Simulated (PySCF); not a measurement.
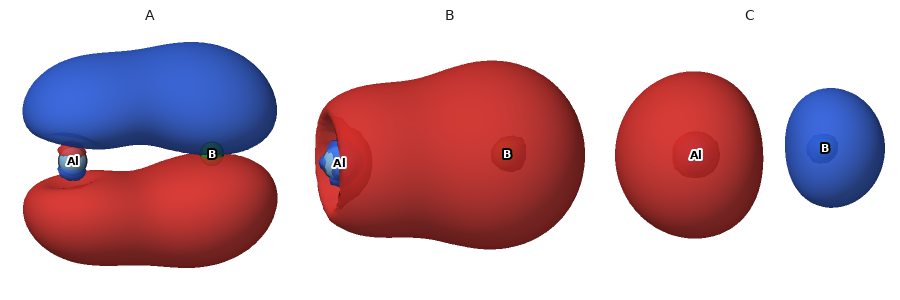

AlB (charge +1, doublet). Three frontier β-spin orbitals, each drawn at the value that holds 80 % of its norm (red and blue are the two phases), in no order; of a degenerate pair one member is drawn.

Level of theory: PBE0/aug-cc-pVDZ(-PP), non-relativistic Hamiltonian with scalar-relativistic core potentials where named, at a bond length of 2.745 Å (PySCF 2.14.0).

### Name the orbitals and rank them from lowest to highest energy.

Orbital B: σ, occupied in this spin, −16.92 eV; mainly on B (80 %).
Orbital C: σ, occupied in this spin, −13.90 eV; mainly on Al (75 %).
Orbital A: π, empty in this spin, −8.44 eV; bonding, with no node between the atoms.
